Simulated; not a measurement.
# Single-point calculation of LuHg

System: LuHg (Pm-3m, 2 atoms in the cell).
Method: DFT, PBE, plane waves, PAW, no spin polarisation.

The structure was built on a prototype by a generator; it need not be a known phase. Figures and captions count atoms from 1; the log counts them from 0 in places.

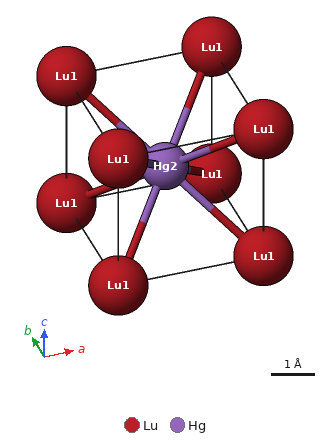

The structure as given in the input (ball-and-stick view of the cell of the calculation, seen at an oblique angle; atoms are numbered from 1 in the order of the input). Near neighbours in the crystal (not all of them lie inside the picture): Lu has 8 Hg at 3.12 Å; Hg has 8 Lu at 3.12 Å.

**The input**
```yaml
crystal:
  lattice:
    - [3.6069977059, 0.0, 0.0]
    - [0.0, 3.6069977059, 0.0]
    - [0.0, 0.0, 3.6069977059]
  atoms:
    - { symbol: Lu, position: [0.0, 0.0, 0.0] }
    - { symbol: Hg, position: [0.5, 0.5, 0.5] }
basis:
  ecutwfc: 420
  ecutrho_ratio: 12
kpoints:
  mp_grid: { grid: [8, 8, 8] }
hamiltonian:
  xc: pbe
scf:
  occupations: { method: tetrahedron_uncorrected }
output:
  forces: true
  stress: true
```

Run on 4 threads of Arm Neoverse V2, 24 GiB of memory available, shared host.

Command:
```bash
dft run input.yaml --threads 4 --pin off --max-ram 6144MiB --backend cpu --events-out ev --progress --plain --runs-dir out
```

**Log**
```
Engine: dft, aarch64-unknown-linux-gnu
Pseudopotentials: kind: paw
Pseudopotential: Lu, paw, valence charge 25, recommended cutoff 420 eV (normal), Lu.paw
Pseudopotential: Hg, paw, valence charge 20, recommended cutoff 420 eV (normal), Hg.paw
Functional definition: PBE
  parameter kappa = 0.804
  parameter beta = 0.06672455060314922
  exchange = pbe_x(kappa = kappa, mu = beta*pi^2/3)
  correlation = pbe_c(beta = beta)
Crystal: 2 atoms, lattice volume = 46.929 Å³
Basis set: ecut = 420 eV, 925 PW (Γ), exchange–correlation on 90×90×90 points (8 copies of the dense FFT grid, shifted against one another)
Bands: 27, of which v1, the nominal top of the filled ones, is band 23 counted from 1 (22 counted from 0)
Symmetry: 48 space group operations
Space group: Pm-3m (ITA 221), of the structure as read, at distance tolerance 3.6e-5 Å
k-points: 35 of 512
Non-local potential: Lu, projectors of the file, l = 0: 3, l = 1: 2, l = 2: 2, l = 3: 3
Non-local potential: Hg, projectors of the file, l = 0: 3, l = 1: 2, l = 2: 2, l = 3: 1
PAW form: soft (Blöchl's): semilocal exchange-correlation on the pseudo side does not see the compensation charge
PAW one-centre angular grid: Lu, 590 points (default); XC on 64 Gauss nodes
PAW one-centre angular grid: Hg, 590 points (default); XC on 64 Gauss nodes
Initial density: superposition of atomic densities (neutral atoms: chi_scale 0, normalization atom), corrected by the library's trained network
Initial wavefunctions: pseudopotential atomic-orbital guess
Functional: x = pbe(κ = 0.804, μ = 0.2195149727645171), c = pbe(β = 0.06672455060314922)
SCF iter   1: F=—  HF=-28546.689311 eV  |F-HF|=—  |Δ(HF+E_count)|=         —  Δρ=6.15e-4  dr2=6.11e-5  ethr=1.77e-3  ⟨swp⟩=5.6  Hψ=4814  notcnv=0
preconditioner: auto → Kerker (q_TF=auto, 2.709 Å⁻¹)  [metal: no gap  n_scr=18 (ndim 8)  ℏωp=32.1 eV  f_vac=0.000]
SCF iter   2: F=—  HF=-28546.688581 eV  |F-HF|=—  |Δ(HF+E_count)|=   7.30e-4  Δρ=3.99e-4  dr2=3.07e-5  ethr=1.36e-7  ⟨swp⟩=4.4  Hψ=4120  notcnv=0  defer=6
SCF iter   3: F=—  HF=-28546.688580 eV  |F-HF|=—  |Δ(HF+E_count)|=   1.12e-6  Δρ=2.14e-4  dr2=8.67e-6  ethr=6.82e-8  ⟨swp⟩=3.2  Hψ=2180  notcnv=0  defer=6
SCF iter   4: F=—  HF=-28546.688583 eV  |F-HF|=—  |Δ(HF+E_count)|=   2.99e-6  Δρ=6.73e-5  dr2=1.35e-6  ethr=1.93e-8  ⟨swp⟩=3.6  Hψ=2179  notcnv=0  defer=6
SCF iter   5: F=—  HF=-28546.688584 eV  |F-HF|=—  |Δ(HF+E_count)|=   1.26e-6  Δρ=2.38e-5  dr2=1.81e-7  ethr=3.00e-9  ⟨swp⟩=3.1  Hψ=1915  notcnv=0  defer=6
SCF iter   6: F=-28546.688584 eV  HF=-28546.688584 eV  |F-HF|=5.94e-8  |Δ(HF+E_count)|=   8.31e-8  Δρ=6.91e-6  dr2=1.75e-8  ethr=2.22e-10  ⟨swp⟩=6.7  Hψ=5015  notcnv=0
SCF 1 converged in 6 iterations: F = -28546.688584 eV  dr2 = 1.75e-8
  greatest PAW one-centre occupation: 1.000 electrons in one spin orbital (limit 2), on the Hg atom at site 1 (counted from 0), in its partial waves of l = 0
```

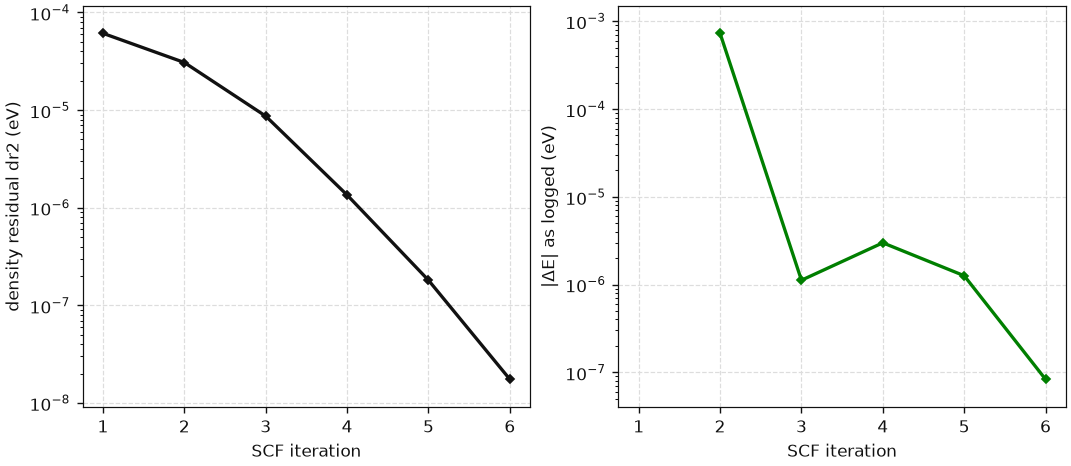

Convergence of the self-consistent field: density residual dr2 and size of the energy change against the SCF iteration. The residual falls at every step.

```
SCF converged after 6 iterations
Free energy (F): -28546.688584 eV
Harris-Foulkes:  -28546.688584 eV  (|F-HF|=5.94e-8)
Internal energy: -28546.687530 eV  (E = F + TS)
E sigma→0 (E₀):  -28546.688584 eV
Entropy (-TS):   -0.001054 eV (-0.527 meV/atom)
Fermi energy:    16.836603 eV
--- Per-component energies (eV) ---
  E_band       = -304.982864
  E_kinetic    = 1022.727735
  E_local      = -8739.629562  (includes V_loc(G=0)·N_el)
  E_nonlocal   = 645.186488
  E_hartree    = 3687.680472
  E_xc         = -440.535638
  E_vxc        = -523.240604  (∫ρ·V_xc dr)
  E_paw        = -17316.363288  (= ΣΔE_a)
  E_vpaw       = -85.381194  (= ΣTr[D̂ρ^β])
  E_aug_tail   = -0.000007  (compensation charges beyond the density's cutoff)
  E_ewald      = -7405.753730
  E_smearing   = -0.001054  (= −TS)
  E_closure    = 0.000000  (closes the sum)
  Σ components = -28546.688584   (vs F -28546.688584, Δ=0.00e0)
--- Forces (eV/Å), atoms counted from 1 ---
  atom   1  Lu    -0.00000000     0.00000000     0.00000000
  atom   2  Hg     0.00000000    -0.00000000     0.00000000
  max |Σ_I F_I| component: 1.28e-28 eV/Å
--- Stress (GPa, compression-positive) ---
        2.929226      -0.000000       0.000000
       -0.000000       2.929226       0.000000
        0.000000      -0.000000       2.929226
  P = ⅓ Tr σ = 2.9292 GPa (29.292 kbar)
--- Band table (eV; the first three rows and the last of 35) ---
  k-point 0: bands = ["-98.7841", "-47.1893", "-47.1893", "-47.1893", "-39.9638", "-10.5698", "-10.5698", "-10.5698", "8.0500", "8.8204", "8.8204", "9.4966", "9.4966", "9.4966", "11.2942", "11.2942", "11.2942", "11.3000", "11.3000", "11.3000", "11.3178", "17.3416", "17.3416", "21.3285", "21.3285", "21.3285", "21.3691"]
  k-point 1: bands = ["-98.7841", "-47.1898", "-47.1892", "-47.1892", "-39.9629", "-10.5975", "-10.5680", "-10.5680", "8.2855", "8.8425", "8.9099", "9.4706", "9.4706", "9.5014", "11.2941", "11.2980", "11.2980", "11.2983", "11.3066", "11.3066", "11.3248", "17.1277", "17.2948", "20.0253", "20.0253", "20.4022", "21.2795"]
  k-point 2: bands = ["-98.7840", "-47.1911", "-47.1891", "-47.1891", "-39.9609", "-10.6636", "-10.5635", "-10.5635", "8.8219", "8.8965", "9.2888", "9.4096", "9.4096", "9.5129", "11.2821", "11.3069", "11.3069", "11.3090", "11.3224", "11.3224", "11.3420", "15.8610", "17.1787", "18.9983", "18.9983", "20.2436", "21.1622"]
  k-point 34: bands = ["-98.7839", "-47.1923", "-47.1923", "-47.1923", "-39.9477", "-10.7110", "-10.7110", "-10.7110", "9.0724", "9.0724", "9.0724", "9.9589", "9.9589", "11.2260", "11.2918", "11.2918", "11.2918", "11.3222", "11.3222", "11.3222", "14.8037", "14.8037", "14.8037", "15.2699", "22.1251", "22.1251", "22.1251"]
```

**Results in brief**

| quantity | value |
| --- | --- |
| outcome | converged |
| space group (tolerance 0.01 Å) | Pm-3m (221) |
| electrons treated | 45 |
| free energy | −28546.6886 eV |
| Fermi energy | 16.837 eV |
| pressure | 2.93 GPa |
| largest force (length of the vector) | under 0.001 eV/Å |
| wall time | 0.86 s (CPU time 2.9 s) |
| peak memory | 0.42 GiB |

**Remarks**

Settings chosen away from the usual ones: scf.occupations.width = null, scf.occupations.method = "tetrahedron_uncorrected", basis.ecutrho_ratio = 12. Spin–orbit coupling is left out, which matters for Hg.
